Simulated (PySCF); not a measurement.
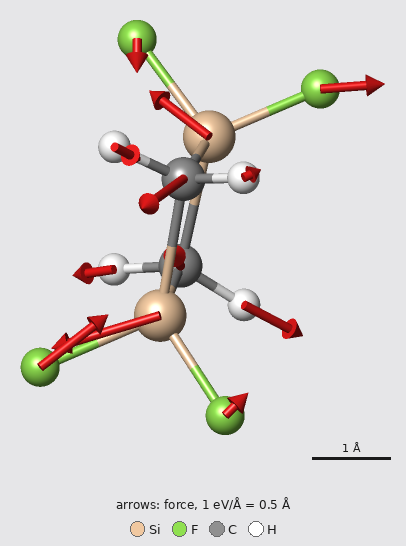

Starting geometry of C2H4F4Si2 with the computed forces as red arrows. Style: ball-and-stick. Shown from a free direction.

The start comes from GFN2-xTB. Its atoms were then displaced at random by about 0.03 Å.

Theory: PySCF, PBE0-D3(BJ)/def2-SVP geometry optimisation, gas phase. 

### What follows when this structure is relaxed?

It isn't relaxed: the largest force vector, on a Si atom, is 2.98 eV/Å. The final displacements follow the starting forces only in part (cosine between the two patterns 0.51). The largest move after the best rigid fit is that of an F atom, 0.18 Å. By element the largest moves are F 0.18 Å, C 0.09 Å, Si 0.08 Å, H 0.07 Å. Among the contacts that change: F–Si 1.700 → 1.613 Å, C–Si 1.935 → 1.875 Å, C–Si 1.816 → 1.875 Å, C–H 1.051 → 1.101 Å. Among the angles between lasting bonds that change: F–Si–F 96.2° → 107.0°, F–Si–C 123.0° → 114.1°, H–C–H 99.7° → 108.5°. Over 10 geometry steps the energy falls by 0.599 eV.

Cost: the PBE0-D3(BJ)/def2-SVP geometry optimisation behind this (12 atoms in its input) took 2 min of wall time on one thread of AMD EPYC 7R43, with a peak memory of 0.52 GiB. The host was shared, so the time is rough.
